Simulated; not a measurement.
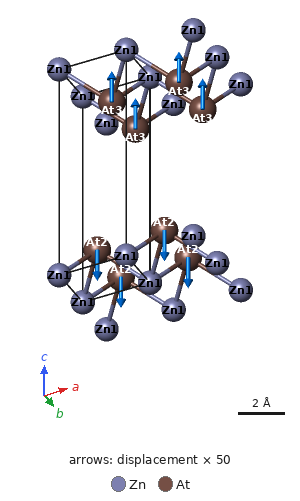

This is a relaxation of solid ZnAt2 (built on the ZnI2-type type). The starting structure is drawn; blue arrows show the displacements (the part carried along by the change of the cell is left out), 50 times their true length.

The picture is a ball-and-stick view of the cell of the calculation, repeated 2 × 2 × 1 with one cell outlined, seen from a free direction.

Case: volume × 1.020.

Theory: DFT PBEsol, scalar-relativistic, plane waves, PAW. Settings: plane-wave cutoff 600 eV; k-point mesh 6 × 6 × 4; occupations gaussian; smearing width 0.05 eV; no spin polarisation; cell relaxed at fixed volume; force threshold 0.01 eV/Å; at most 40 steps.

### Which element moves most?

Astatine: up to 0.028 Å, against 0.000 Å for zinc.

### What happened in the run?

The largest moves relative to the cell, 0.028 Å, are those of At2 and At3. At2 goes along −c. Zn stays in place. The drawn cell changes at constant volume: a = b 4.154 → 4.134 Å (−0.5 %), c 9.497 → 9.585 Å (+0.9 %). Some distances before and after: Zn1–At2 2.931 → 2.915 Å. The space group stays P-3m1 (No. 164). The energy falls by 1.3 meV per atom in 3 accepted moves (4 points after the start). Largest force component: 0.11 eV/Å at the start, 0.0066 eV/Å at the end. Pressure: −0.49 GPa at the start and −0.10 GPa at the end. At 1 point the geometry stayed and the basis and grid were re-selected for the new cell (energy shift of less than 0.05 meV per atom at most each time). The run took roughly 60 core-seconds on a shared host.

Limits of the set-up: the cutoff lies below the recommended one.
